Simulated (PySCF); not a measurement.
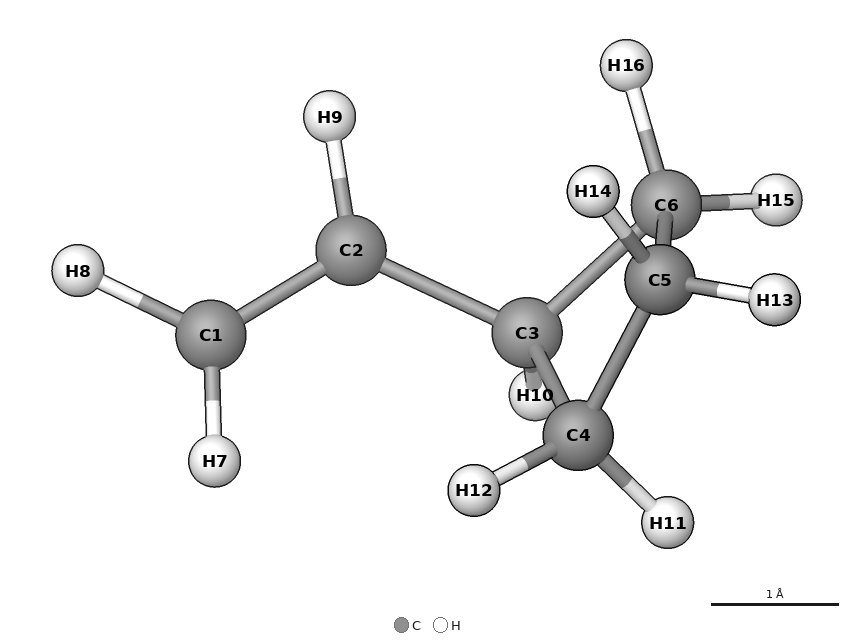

Atoms carry their numbers in the input. Geometry: a frame of a GFN2-xTB molecular-dynamics simulation, not a minimum.

Give these bond angles: C2–C3–C6, C2–C3–H10, C3–C4–C5, C3–C4–H11, C3–C4–H12, C3–C6–C5, C3–C6–H15, C3–C6–H16, C4–C3–H10, C4–C5–H13, C5–C6–H15, C5–C6–H16.

```
    angle  degrees
 C2–C3–C6    112.4
C2–C3–H10    101.0
 C3–C4–C5     87.7
C3–C4–H11    103.7
C3–C4–H12    115.9
 C3–C6–C5     86.0
C3–C6–H15    115.7
C3–C6–H16    114.4
C4–C3–H10    118.9
C4–C5–H13    115.0
C5–C6–H15    128.9
C5–C6–H16    116.0
```

The PBE0/pcSseg-1 NMR shielding run behind this (16 atoms in its input) took 45 s of wall time on one thread (processor not recorded).
